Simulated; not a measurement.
**Nudged elastic band of WH4O2F4**

The run: nudged elastic band of WH4O2F4. Method and program: RKS revPBE/def2-SVP.

One setting was made poor on purpose. It belongs to a series of runs on one base structure; here: band between the two ends.

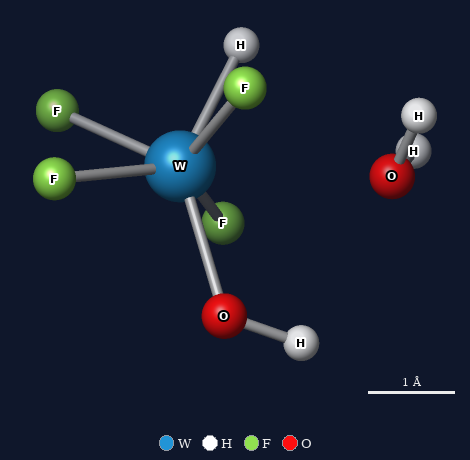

Fig. 1: The input geometry (ball-and-stick view, seen at a tilt). Sticks mark near contacts. Bond lengths as drawn: F–W 1.89 to 1.92 Å, H–O 0.98 Å, H–W 1.72 Å and O–W 1.91 Å.

The input
```yaml
crystal:
  periodic: [false, false, false]
  atoms:
    - { symbol: W, position_ang: [0.064909, -0.058903, -0.204006] }
    - { symbol: H, position_ang: [0.752842, -0.776357, 1.199367] }
    - { symbol: F, position_ang: [1.944902, 0.069494, -0.477797] }
    - { symbol: O, position_ang: [-0.334128, 1.675193, -0.889413] }
    - { symbol: H, position_ang: [-0.27928, 2.433713, -0.273003] }
    - { symbol: F, position_ang: [-1.265993, 0.390423, 1.098569] }
    - { symbol: F, position_ang: [-0.912247, -1.678457, -0.117535] }
    - { symbol: F, position_ang: [0.128401, -0.648359, -1.999676] }
    - { symbol: O, position_ang: [1.01162, 1.591866, 1.38024] }
    - { symbol: H, position_ang: [1.971758, 1.398819, 1.390314] }
    - { symbol: H, position_ang: [0.689414, 1.34587, 2.27134] }
basis:
  gaussian: { orbitals: def2-SVP }
hamiltonian:
  xc: revpbe
neb:
  order_check: false
  images: 2
  f_tol: 0.05
  max_iterations: 60
  climbing: false
  final_atoms:
    - { symbol: W, position_ang: [0.60166438, 0.29184038, -0.50943405] }
    - { symbol: H, position_ang: [-1.19049105, 0.22296217, 3.69958582] }
    - { symbol: F, position_ang: [1.75053441, 0.24943854, -2.01433806] }
    - { symbol: O, position_ang: [0.01198033, 2.06001062, -0.8473883] }
    - { symbol: H, position_ang: [-0.76757675, 2.34976224, -1.35812727] }
    - { symbol: F, position_ang: [-0.49982973, 0.15826252, 1.01554675] }
    - { symbol: F, position_ang: [0.90270288, -1.56089051, -0.30609842] }
    - { symbol: F, position_ang: [-0.78505043, -0.22264076, -1.69407076] }
    - { symbol: O, position_ang: [2.07643242, 0.84919449, 0.49752884] }
    - { symbol: H, position_ang: [3.02365718, 1.06664749, 0.44829607] }
    - { symbol: H, position_ang: [-1.35182563, 0.27871482, 4.44689938] }
  initial_path:
    images:
      - { positions_ang: [[0.064909, -0.058903, -0.204006], [0.752842, -0.776357, 1.199367], [1.944902, 0.069494, -0.477797], [-0.334128, 1.675193, -0.889413], [-0.27928, 2.433713, -0.273003], [-1.265993, 0.390423, 1.098569], [-0.912247, -1.678457, -0.117535], [0.128401, -0.648359, -1.999676], [1.01162, 1.591866, 1.38024], [1.971758, 1.398819, 1.390314], [0.689414, 1.34587, 2.27134]] }
      - { positions_ang: [[0.00246901, -0.0170872, -0.04914964], [0.34742866, -0.26126165, 1.79377778], [1.85808757, 0.01606187, -0.24380332], [-0.12006496, 1.85422998, -0.27377573], [-0.5609937, 2.33682647, -0.50385432], [-1.67011922, 0.14233806, 0.48843205], [-0.33324191, -1.79022594, -0.02399059], [-0.07972448, -0.20908327, -1.87669295], [1.34369774, 1.54607174, 0.8689067], [2.17625596, 1.17463645, 1.18275763], [0.80840334, 0.95079549, 2.0157924]] }
      - { positions_ang: [[0.18138747, 0.09982726, -0.15095898], [-0.30034902, 0.07184474, 2.62718405], [1.79329837, 0.07604339, -0.75598367], [-0.00469552, 1.98250252, -0.2597675], [-0.72375929, 2.30884288, -0.86556241], [-1.41473146, 0.06495124, 0.46075796], [0.27174139, -1.75103711, -0.08684506], [-0.38420829, -0.06717719, -1.77482454], [1.69863521, 1.29851457, 0.57466965], [2.52688902, 1.06391261, 0.86875165], [0.12799013, 0.5950771, 2.74097886]] }
      - { positions_ang: [[0.60166438, 0.29184038, -0.50943405], [-1.19049105, 0.22296217, 3.69958582], [1.75053441, 0.24943854, -2.01433806], [0.01198033, 2.06001062, -0.8473883], [-0.76757675, 2.34976224, -1.35812727], [-0.49982973, 0.15826252, 1.01554675], [0.90270288, -1.56089051, -0.30609842], [-0.78505043, -0.22264076, -1.69407076], [2.07643242, 0.84919449, 0.49752884], [3.02365718, 1.06664749, 0.44829607], [-1.35182563, 0.27871482, 4.44689938]] }
```

Hardware: 4 threads of AMD EPYC (Zen 5), 32 GiB of memory available, shared host.

Launch command:
```bash
dft run input.yaml --threads 4 --pin off --max-ram 5120MiB --backend cpu --events-out ev --progress --plain --runs-dir out
```

The program's output
```
Engine: dft, x86_64-unknown-linux-gnu
Functional definition: revPBE
  parameter kappa = 1.245
  parameter beta = 0.06672455060314922
  exchange = pbe_x(kappa = kappa, mu = beta*pi^2/3)
  correlation = pbe_c(beta = beta)
1417 factors; their error is unknown
mean field evaluation 1: about -16826.5697 eV, gradient 9.9e1 eV
mean field evaluation 2: about -16576.7493 eV, gradient 3.2e2 eV
mean field evaluation 4: about -16840.8119 eV, gradient 4.0e1 eV
mean field evaluation 8: about -16843.6844 eV, gradient 1.4e0 eV
mean field evaluation 16: about -16843.6110 eV, gradient 1.1e-2 eV
mean field -16843.61102864 eV, -618.9912882930 hartree, gradient 7.5e-5 eV, S^2 0.000000; 0 other end points of the search recorded, 0 dependent functions left out
the calculation of the forces begins
reference -16843.61111885 eV, -618.9912916080 hartree; 35, 35 occupied and 101, 101 virtual orbitals, 1417 factors
1417 factors; their error is unknown
mean field evaluation 32: about -16844.6046 eV, gradient 2.5e-1 eV
mean field -16844.53193285 eV, -619.0251308982 hartree, gradient 3.2e-5 eV, S^2 0.000000; 0 other end points of the search recorded, 0 dependent functions left out
[... from here on the field's lines of each further geometry are left out, up to the last ...]
NEB iter   1: max|band force component| = 2.852e1 eV/Å  barrier→ = 9.3383 eV  barrier← = 10.2592 eV  Δτ_max = 0.2000 Å  (178 SCF iters)
NEB iter   2: max|band force component| = 8.042e0 eV/Å  barrier→ = 3.5995 eV  barrier← = 4.5204 eV  Δτ_max = 0.1931 Å  (90 SCF iters)
NEB iter   3: max|band force component| = 4.737e0 eV/Å  barrier→ = 1.6961 eV  barrier← = 2.6170 eV  Δτ_max = 0.2000 Å  (86 SCF iters)
NEB iter   4: max|band force component| = 2.248e0 eV/Å  barrier→ = 1.2303 eV  barrier← = 2.1512 eV  Δτ_max = 0.1998 Å  (89 SCF iters)
NEB iter   5: max|band force component| = 1.013e0 eV/Å  barrier→ = 1.0841 eV  barrier← = 2.0050 eV  Δτ_max = 0.1959 Å  (78 SCF iters)
NEB iter   6: max|band force component| = 7.463e-1 eV/Å  barrier→ = 1.0169 eV  barrier← = 1.9378 eV  Δτ_max = 0.1538 Å  (79 SCF iters)
NEB iter   7: max|band force component| = 1.350e0 eV/Å  barrier→ = 0.9006 eV  barrier← = 1.8215 eV  Δτ_max = 0.0782 Å  (74 SCF iters)
NEB iter   8: max|band force component| = 8.564e-1 eV/Å  barrier→ = 0.7625 eV  barrier← = 1.6834 eV  Δτ_max = 0.0777 Å  (78 SCF iters)
NEB iter   9: max|band force component| = 6.074e-1 eV/Å  barrier→ = 0.6463 eV  barrier← = 1.5672 eV  Δτ_max = 0.0778 Å  (68 SCF iters)
NEB iter  10: max|band force component| = 8.080e-1 eV/Å  barrier→ = 0.5488 eV  barrier← = 1.4697 eV  Δτ_max = 0.0776 Å  (72 SCF iters)
NEB iter  11: max|band force component| = 3.556e-1 eV/Å  barrier→ = 0.4606 eV  barrier← = 1.3815 eV  Δτ_max = 0.1514 Å  (72 SCF iters)
NEB iter  12: max|band force component| = 7.508e-1 eV/Å  barrier→ = 0.3697 eV  barrier← = 1.2906 eV  Δτ_max = 0.0766 Å  (71 SCF iters)
NEB iter  13: max|band force component| = 2.736e-1 eV/Å  barrier→ = 0.3274 eV  barrier← = 1.2483 eV  Δτ_max = 0.1549 Å  (67 SCF iters)
NEB iter  14: max|band force component| = 5.374e-1 eV/Å  barrier→ = 0.2709 eV  barrier← = 1.1918 eV  Δτ_max = 0.0774 Å  (70 SCF iters)
NEB iter  15: max|band force component| = 2.730e-1 eV/Å  barrier→ = 0.2560 eV  barrier← = 1.1769 eV  Δτ_max = 0.0788 Å  (64 SCF iters)
NEB iter  16: max|band force component| = 4.633e-1 eV/Å  barrier→ = 0.2400 eV  barrier← = 1.1609 eV  Δτ_max = 0.0391 Å  (62 SCF iters)
NEB iter  17: max|band force component| = 1.933e-1 eV/Å  barrier→ = 0.2302 eV  barrier← = 1.1511 eV  Δτ_max = 0.0768 Å  (66 SCF iters)
NEB iter  18: max|band force component| = 9.453e-2 eV/Å  barrier→ = 0.2115 eV  barrier← = 1.1324 eV  Δτ_max = 0.1507 Å  (65 SCF iters)
NEB iter  19: max|band force component| = 2.013e-1 eV/Å  barrier→ = 0.1691 eV  barrier← = 1.0900 eV  Δτ_max = 0.0212 Å  (71 SCF iters)
NEB iter  20: max|band force component| = 1.494e-1 eV/Å  barrier→ = 0.1738 eV  barrier← = 1.0947 eV  Δτ_max = 0.0795 Å  (68 SCF iters)
NEB iter  21: max|band force component| = 1.224e-1 eV/Å  barrier→ = 0.1592 eV  barrier← = 1.0801 eV  Δτ_max = 0.0345 Å  (70 SCF iters)
NEB iter  22: max|band force component| = 9.039e-2 eV/Å  barrier→ = 0.1650 eV  barrier← = 1.0859 eV  Δτ_max = 0.0766 Å  (67 SCF iters)
NEB iter  23: max|band force component| = 1.931e-1 eV/Å  barrier→ = 0.1624 eV  barrier← = 1.0833 eV  Δτ_max = 0.0389 Å  (67 SCF iters)
NEB iter  24: max|band force component| = 1.561e-1 eV/Å  barrier→ = 0.1663 eV  barrier← = 1.0872 eV  Δτ_max = 0.0388 Å  (65 SCF iters)
NEB iter  25: max|band force component| = 5.299e-2 eV/Å  barrier→ = 0.1602 eV  barrier← = 1.0811 eV  Δτ_max = 0.0773 Å  (67 SCF iters)
NEB iter  26: max|band force component| = 7.513e-2 eV/Å  barrier→ = 0.1572 eV  barrier← = 1.0781 eV  Δτ_max = 0.0388 Å  (66 SCF iters)
NEB iter  27: max|band force component| = 6.375e-2 eV/Å  barrier→ = 0.1523 eV  barrier← = 1.0732 eV  Δτ_max = 0.0387 Å  (66 SCF iters)
NEB iter  28: max|band force component| = 7.081e-2 eV/Å  barrier→ = 0.1479 eV  barrier← = 1.0688 eV  Δτ_max = 0.0194 Å  (65 SCF iters)
NEB iter  29: max|band force component| = 5.737e-2 eV/Å  barrier→ = 0.1454 eV  barrier← = 1.0663 eV  Δτ_max = 0.0194 Å  (66 SCF iters)
NEB iter  30: max|band force component| = 6.075e-2 eV/Å  barrier→ = 0.1424 eV  barrier← = 1.0633 eV  Δτ_max = 0.0387 Å  (66 SCF iters)
NEB iter  31: max|band force component| = 7.012e-2 eV/Å  barrier→ = 0.1374 eV  barrier← = 1.0583 eV  Δτ_max = 0.0773 Å  (65 SCF iters)
NEB iter  32: max|band force component| = 8.963e-2 eV/Å  barrier→ = 0.1266 eV  barrier← = 1.0475 eV  Δτ_max = 0.0775 Å  (64 SCF iters)
NEB iter  33: max|band force component| = 1.045e-1 eV/Å  barrier→ = 0.1175 eV  barrier← = 1.0384 eV  Δτ_max = 0.0777 Å  (65 SCF iters)
NEB iter  34: max|band force component| = 3.348e-1 eV/Å  barrier→ = 0.1285 eV  barrier← = 1.0494 eV  Δτ_max = 0.0388 Å  (65 SCF iters)
NEB iter  35: max|band force component| = 1.242e-1 eV/Å  barrier→ = 0.1003 eV  barrier← = 1.0212 eV  Δτ_max = 0.0774 Å  (65 SCF iters)
NEB iter  36: max|band force component| = 1.819e-1 eV/Å  barrier→ = 0.0928 eV  barrier← = 1.0137 eV  Δτ_max = 0.0388 Å  (64 SCF iters)
NEB iter  37: max|band force component| = 6.548e-2 eV/Å  barrier→ = 0.0827 eV  barrier← = 1.0036 eV  Δτ_max = 0.0775 Å  (67 SCF iters)
the calculation of the forces begins
reference -16844.49400351 eV, -619.0237370207 hartree; 35, 35 occupied and 101, 101 virtual orbitals, 1417 factors
1417 factors; their error is unknown
mean field evaluation 672: about -16843.6120 eV, gradient 1.8e-1 eV
mean field -16843.53810677 eV, -618.9886084637 hartree, gradient 9.8e-6 eV, S^2 0.000000; 1 other end points of the search recorded, 0 dependent functions left out
the calculation of the forces begins
reference -16843.53819715 eV, -618.9886117852 hartree; 35, 35 occupied and 101, 101 virtual orbitals, 1417 factors
NEB iter  38: max|band force component| = 3.575e-2 eV/Å  barrier→ = 0.0729 eV  barrier← = 0.9938 eV  Δτ_max = 0.0000 Å  (137 SCF iters)
```

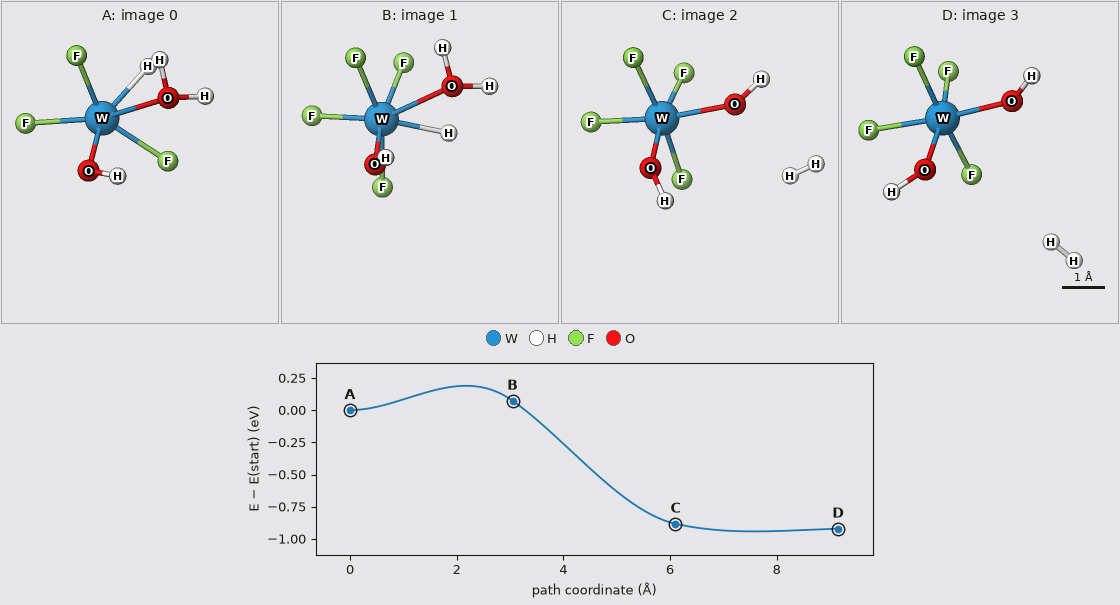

Fig. 2: Images of the last band (counted from 0; ball-and-stick, seen at a tilt) above the energy along the path; the line is a cubic interpolation that uses the forces. The highest image is number 1, 0.073 eV above the start and 0.994 eV above the end; the end lies 0.921 eV below the start. The path is 9.16 Å long. The band converged in 38 iterations.

```
Total energy: -16843.53819715 eV, -618.9886117852 hartree
Atom 0 at    -0.090092     0.090817    -0.162635 Å, force    -0.006983     0.008049    -0.030417 eV/Å
Atom 1 at    -0.514810    -0.025979     1.486312 Å, force    -0.254293     0.143956     0.099157 eV/Å
Atom 2 at     1.687567     0.381390    -0.868006 Å, force    -0.043759     0.098660    -0.083596 eV/Å
Atom 3 at    -0.421610     1.928702    -0.424620 Å, force    -0.011547     0.024053     0.072412 eV/Å
Atom 4 at     0.136595     2.704700    -0.241440 Å, force     0.095123     0.011646    -0.037673 eV/Å
Atom 5 at    -1.981562    -0.057723    -0.064790 Å, force    -0.147792    -0.080137    -0.207318 eV/Å
Atom 6 at     0.637747    -1.544397     0.458920 Å, force     0.325516     0.010803     0.096640 eV/Å
Atom 7 at    -0.448593    -0.841909    -1.766764 Å, force    -0.102105    -0.028050     0.058330 eV/Å
Atom 8 at     1.327454     1.207971     1.429352 Å, force     0.058444    -0.048866    -0.005218 eV/Å
Atom 9 at     2.247068     0.976530     1.178665 Å, force     0.015074    -0.058113    -0.004992 eV/Å
Atom 10 at     1.192434     0.923201     2.353407 Å, force     0.072324    -0.082002     0.042674 eV/Å
Dipole moment:     0.701420     0.779422     0.851034 e Å
this run last wrote the band of iteration 38 to [file]
```

The last band as extended XYZ (Å, eV, eV/Å)
```
11
Properties=species:S:1:pos:R:3:forces:R:3 image=0 energy=-16843.61103
W     0.0649   -0.0589   -0.2040    0.0227   0.0016   0.0126
H     0.7528   -0.7764    1.1994   -0.0070  -0.0131  -0.0061
F     1.9449    0.0695   -0.4778   -0.0102   0.0015   0.0007
O    -0.3341    1.6752   -0.8894    0.0030  -0.0148  -0.0078
H    -0.2793    2.4337   -0.2730    0.0012   0.0202   0.0161
F    -1.2660    0.3904    1.0986    0.0028  -0.0001  -0.0031
F    -0.9122   -1.6785   -0.1175    0.0013   0.0008   0.0033
F     0.1284   -0.6484   -1.9997   -0.0030  -0.0022  -0.0010
O     1.0116    1.5919    1.3802   -0.0209   0.0075   0.0078
H     1.9718    1.3988    1.3903    0.0092  -0.0039  -0.0038
H     0.6894    1.3459    2.2713    0.0010   0.0026  -0.0188
11
Properties=species:S:1:pos:R:3:forces:R:3 image=1 energy=-16843.53811
W    -0.0901    0.0908   -0.1626   -0.0070   0.0080  -0.0304
H    -0.5148   -0.0260    1.4863   -0.2543   0.1440   0.0992
F     1.6876    0.3814   -0.8680   -0.0438   0.0987  -0.0836
O    -0.4216    1.9287   -0.4246   -0.0115   0.0241   0.0724
H     0.1366    2.7047   -0.2414    0.0951   0.0116  -0.0377
F    -1.9816   -0.0577   -0.0648   -0.1478  -0.0801  -0.2073
F     0.6377   -1.5444    0.4589    0.3255   0.0108   0.0966
F    -0.4486   -0.8419   -1.7668   -0.1021  -0.0280   0.0583
O     1.3275    1.2080    1.4294    0.0584  -0.0489  -0.0052
H     2.2471    0.9765    1.1787    0.0151  -0.0581  -0.0050
H     1.1924    0.9232    2.3534    0.0723  -0.0820   0.0427
11
Properties=species:S:1:pos:R:3:forces:R:3 image=2 energy=-16844.49391
W     0.3742    0.2899   -0.5727    0.0239   0.0130  -0.0162
H    -0.4422    0.2409    3.0155    0.0039   0.0106   0.0589
F     1.8105    0.3164   -1.7902    0.0017  -0.0042  -0.0355
O    -0.1768    2.0184   -1.0144    0.0035   0.0048  -0.0124
H    -0.5735    2.8306   -0.6550   -0.0201   0.0044  -0.0264
F    -1.1851    0.1174    0.4902    0.0295   0.0093   0.0251
F     0.9031   -1.3821    0.1413    0.0123   0.0026  -0.0154
F    -0.5483   -0.6635   -1.9151   -0.0029   0.0082  -0.0054
O     1.4609    0.9981    0.8201    0.0043  -0.0284  -0.0224
H     2.0152    0.4635    1.4199   -0.0143  -0.0046   0.0062
H     0.1341    0.5138    3.4388   -0.0417  -0.0158   0.0434
11
Properties=species:S:1:pos:R:3:forces:R:3 image=3 energy=-16844.53193
W     0.6017    0.2918   -0.5094    0.0028  -0.0012   0.0024
H    -1.1905    0.2230    3.6996   -0.0059   0.0019   0.0271
F     1.7505    0.2494   -2.0143   -0.0127   0.0015   0.0142
O     0.0120    2.0600   -0.8474   -0.0133  -0.0004  -0.0106
H    -0.7676    2.3498   -1.3581    0.0136  -0.0049   0.0089
F    -0.4998    0.1583    1.0155    0.0122   0.0004  -0.0157
F     0.9027   -1.5609   -0.3061    0.0000   0.0034   0.0015
F    -0.7851   -0.2226   -1.6941    0.0120   0.0077   0.0100
O     2.0764    0.8492    0.4975    0.0006  -0.0030  -0.0122
H     3.0237    1.0666    0.4483   -0.0150  -0.0034   0.0018
H    -1.3518    0.2787    4.4469    0.0055  -0.0019  -0.0274
```

Summary

| quantity | value |
| --- | --- |
| outcome | converged |
| highest image above the start | 0.073 eV |
| highest image above the end | 0.994 eV |
| wall time | 54 s (CPU time 3.3 min) |
| peak memory | 0.22 GiB |

A deliberately poor setting: few images. Whether the highest image is a saddle point, and of what order, was not checked.
